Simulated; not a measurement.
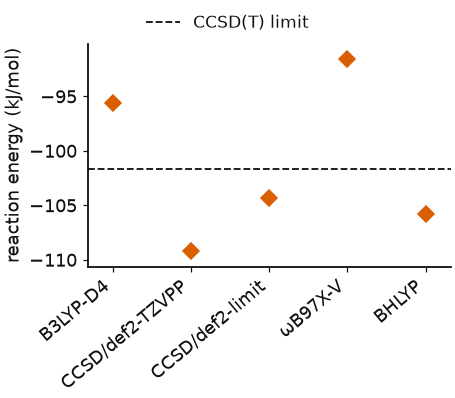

Electronic reaction energy of SbClF₂ ([F][Sb]([F])[Cl]) + Si₂H₄ClF (F[SiH]([SiH3])Cl) → SiSbH₃ClF ([F][Sb]([SiH3])[Cl]) + SiHClF₂ (F[SiH](F)Cl) (SMILES in brackets) at several levels (functionals in def2-TZVPP unless a basis is named), isolated molecules at PBE0-D4 triple-zeta geometries, minima by their frequencies, no zero-point or thermal terms. The line is frozen-core CCSD(T) at the basis limit (MP2 extrapolated from triple and quadruple zeta, plus CCSD(T) less MP2 in a smaller set). No dispersion term is added to BHLYP. The distance of CCSD/def2-TZVPP to the limit includes basis error. Core potentials past Kr. The limit lies 4.9 kJ/mol from CCSD(T)/def2-TZVPP, so the line itself is uncertain by a part of that.

> Which level comes closest to the line (CCSD(T) limit), and which misses most?

Closest CCSD/def2-limit (−104.4 kJ/mol), against −101.7 kJ/mol; farthest ωB97X-V (−91.6 kJ/mol).

> What do zero-point energy and temperature add?

Zero-point change 2.3 kJ/mol; at 298.15 K and 1 bar the CCSD(T) limit plus thermal terms gives an enthalpy of reaction of −99.6 and a free energy of −99.2 kJ/mol (harmonic PBE0-D4 modes, ideal gas).

Note: outer-core shells are correlated without core-valence functions, which makes the correlated values less sure; spin-orbit coupling is left out, and with Sb it can shift these values.
